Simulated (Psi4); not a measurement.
Run report: PF5 (charge +1), energy and gradient calculation

PF5, charge +1, multiplicity 2, computed with SVWN5/cc-pVDZ, UKS (Psi4 1.11).

The run did not end well. The geometry is that of the parent species in another charge or spin state. The geometry comes from this level: PBE0-D4/def2-TZVP.

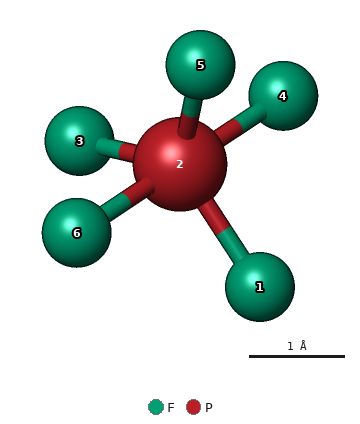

**Figure 1.** The input geometry (ball-and-stick view, seen at a tilt; atoms are numbered from 1 in the order of the input). Bond lengths as drawn: F–P 1.54 to 1.58 Å.

The input (calc.py):
```python
import psi4

psi4.set_memory('2200 MB')
psi4.set_num_threads(1)
psi4.core.set_output_file('output.dat', False)

mol = psi4.geometry("""
1 2
F     -0.029730    -1.188600     0.981750
P      0.000000     0.000000     0.000000
F     -1.313890     0.531260    -0.607420
F      0.153700    -1.003060    -1.209740
F      1.343610     0.657350    -0.374340
F     -0.153690     1.003060     1.209740
symmetry c1
no_reorient
no_com
""")

psi4.set_options({
    'basis': 'cc-pVDZ',
    'reference': 'uks',
    'puream': True,
    'e_convergence': 1e-09,
    'd_convergence': 1e-06,
    'scf_type': 'pk',
    'dft_radial_points': 99,
    'dft_spherical_points': 590,
    'maxiter': 150,
    'level_shift': 0.3,
    'level_shift_cutoff': 1e-09,
})

e, wfn = psi4.gradient("scf", dft_functional={"name": "SVWN5", "x_functionals": {"LDA_X": {}}, "c_functionals": {"LDA_C_VWN": {}}}, molecule=mol, return_wfn=True)
psi4.oeprop(wfn, "LOWDIN_CHARGES", "MULLIKEN_CHARGES", "QUADRUPOLE")
print('gradient / Eh bohr^-1')
print(e.np.round(6))
print(f'energy = {wfn.energy():.10f} Eh')
```

Run as:
```bash
python calc.py
```

What the program printed:
```
gradient() will perform analytic gradient computation.

   => Loading Basis Set <=

    Name: CC-PVDZ
    Role: ORBITAL
    Keyword: BASIS

         ---------------------------------------------------------
                                   SCF
                              UKS Reference
                        1 Threads,   2098 MiB Core
         ---------------------------------------------------------

  ==> Geometry <==

    Molecular point group: c1
    Full point group: C1

    Geometry (in Angstrom), charge = 1, multiplicity = 2:

       Center              X                  Y                   Z               Mass
    ------------   -----------------  -----------------  -----------------  -----------------
         F           -0.029730000000    -1.188600000000     0.981750000000    18.998403162730
         P            0.000000000000     0.000000000000     0.000000000000    30.973761998420
         F           -1.313890000000     0.531260000000    -0.607420000000    18.998403162730
         F            0.153700000000    -1.003060000000    -1.209740000000    18.998403162730
         F            1.343610000000     0.657350000000    -0.374340000000    18.998403162730
         F           -0.153690000000     1.003060000000     1.209740000000    18.998403162730

  Running in c1 symmetry.

  Rotational constants: A =      0.12440  B =      0.10375  C =      0.10375 [cm^-1]
  Rotational constants: A =   3729.55711  B =   3110.27357  C =   3110.24630 [MHz]
  Nuclear repulsion =  407.732982452715021

  Charge       = 1
  Multiplicity = 2
  Electrons    = 59
  Nalpha       = 30
  Nbeta        = 29

  ==> Algorithm <==

  SCF Algorithm Type is PK.
  DIIS enabled.
  MOM disabled.
  Fractional occupation disabled.
  Guess Type is SAD.
  Energy threshold   = 1.00e-09
  Density threshold  = 1.00e-06
  Integral threshold = 1.00e-12

  ==> Primary Basis <==

  Basis Set: CC-PVDZ
    Blend: CC-PVDZ
    Number of shells: 38
    Number of basis functions: 88
    Number of Cartesian functions: 94
    Spherical Harmonics?: true
    Max angular momentum: 2

  ==> DFT Potential <==

   => LibXC <=

    Version 7.1.2

   => Composite Functional: SVWN5 <=

    Slater exchange
    Vosko, Wilk & Nusair (VWN5)

    Deriv               =              1
    GGA                 =          FALSE
    Meta                =          FALSE

    Exchange Hybrid     =          FALSE
    MP2 Hybrid          =          FALSE

   => Exchange Functionals <=

    1.0000         XC_LDA_X

   => Correlation Functionals <=

    1.0000     XC_LDA_C_VWN

   => LibXC Density Thresholds  <==

    XC_LDA_C_VWN:  1.00E-15
    XC_LDA_X:  1.00E-15

   => Molecular Quadrature <=

    Radial Scheme          =       TREUTLER
    Pruning Scheme         =           NONE
    Nuclear Scheme         =       TREUTLER

    Blocking Scheme        =         OCTREE
    BS radius alpha        =              1
    Pruning alpha          =              1
    Radial Points          =             99
    Spherical Points       =            590
    Total Points           =         334111
    Total Blocks           =           2478
    Max Points             =            256
    Max Functions          =             88
    Weights Tolerance      =       1.00E-15

  ==> Integral Setup <==

  Using in-core PK algorithm.
   Calculation information:
      Number of atoms:                   6
      Number of AO shells:              38
      Number of primitives:            160
      Number of atomic orbitals:        94
      Number of basis functions:        88

      Integral cutoff                 1.00e-12
      Number of threads:                 1

  Performing in-core PK
  Using 15338972 doubles for integral storage.
  We computed 256090 shell quartets total.
  Whereas there are 274911 unique shell quartets.

  ==> DiskJK: Disk-Based J/K Matrices <==

    J tasked:                  Yes
    K tasked:                   No
    wK tasked:                  No
    Memory [MiB]:             1404
    Schwarz Cutoff:          1E-12

  Cached 100.0% of DFT collocation blocks in 0.165 [GiB].

  Minimum eigenvalue in the overlap matrix is 2.7716773488E-02.
  Reciprocal condition number of the overlap matrix is 8.4645154885E-03.
    Using symmetric orthogonalization.

  ==> Pre-Iterations <==

  SCF Guess: Superposition of Atomic Densities via on-the-fly atomic UHF (no occupation information).

   -------------------------
    Irrep   Nso     Nmo
   -------------------------
     A         88      88
   -------------------------
    Total      88      88
   -------------------------

  ==> Iterations <==

                        Total Energy        Delta E     RMS |[F,P]|

   @UKS iter SAD:  -836.48816321965171   -8.36488e+02   0.00000e+00
   @UKS iter   1:  -835.71856703402875    7.69596e-01   5.08669e-03 DIIS/ADIIS/SHIFT
   @UKS iter   2:  -835.70439664862090    1.41704e-02   6.08033e-03 DIIS/ADIIS/SHIFT
   @UKS iter   3:  -835.78405561577733   -7.96590e-02   1.55980e-03 DIIS/ADIIS/SHIFT
   @UKS iter   4:  -835.79078970097828   -6.73409e-03   4.26554e-04 DIIS/ADIIS/SHIFT
   @UKS iter   5:  -835.79147636536811   -6.86664e-04   9.88826e-05 DIIS/SHIFT
   @UKS iter   6:  -835.79160858218734   -1.32217e-04   5.34858e-05 DIIS/SHIFT
   @UKS iter   7:  -835.79170867077858   -1.00089e-04   5.89917e-05 DIIS/SHIFT
   @UKS iter   8:  -835.79179911209064   -9.04413e-05   6.67021e-05 DIIS/SHIFT
   @UKS iter   9:  -835.79188452336371   -8.54113e-05   4.82610e-05 DIIS/SHIFT
[... 131 lines of further cycles ...]
   @UKS iter 141:  -835.79255185154659    4.14343e-09   2.44726e-06 DIIS/SHIFT
   @UKS iter 142:  -835.79255184325416    8.29243e-09   3.00629e-06 DIIS/SHIFT
   @UKS iter 143:  -835.79255184953797   -6.28381e-09   2.65794e-06 DIIS/SHIFT
   @UKS iter 144:  -835.79255186211867   -1.25807e-08   1.83207e-06 DIIS/SHIFT
   @UKS iter 145:  -835.79255187436684   -1.22482e-08   6.69740e-07 DIIS/SHIFT
   @UKS iter 146:  -835.79255187508295   -7.16113e-10   1.02555e-06 DIIS/SHIFT
   @UKS iter 147:  -835.79255187356034    1.52261e-09   1.45478e-06 DIIS/SHIFT
   @UKS iter 148:  -835.79255187888907   -5.32873e-09   9.25312e-07 DIIS/SHIFT
   @UKS iter 149:  -835.79255188361662   -4.72755e-09   2.84371e-07 DIIS/SHIFT
   @UKS iter 150:  -835.79255188537775   -1.76112e-09   3.13332e-07 DIIS/SHIFT

PsiException: Could not converge SCF iterations in 150 iterations.

  Failed to converge.
```

Outcome:

```json
{"quantity": "outcome", "value": "not converged"}
{"quantity": "hardware", "value": "1 thread of Intel Xeon (Granite Rapids), 32 GiB of memory available, shared host"}
{"quantity": "wall time", "value": "78 s"}
{"quantity": "peak memory", "value": "0.6 GiB"}
```

What went wrong:

The run did not converge: “psi4.driver.p4util.exceptions.SCFConvergenceError: Could not converge SCF iterations in 150 iterations.” Its last values are not results. Further notes kept with the run: occupations held by overlap or a lasting level shift; may not be the lowest state.
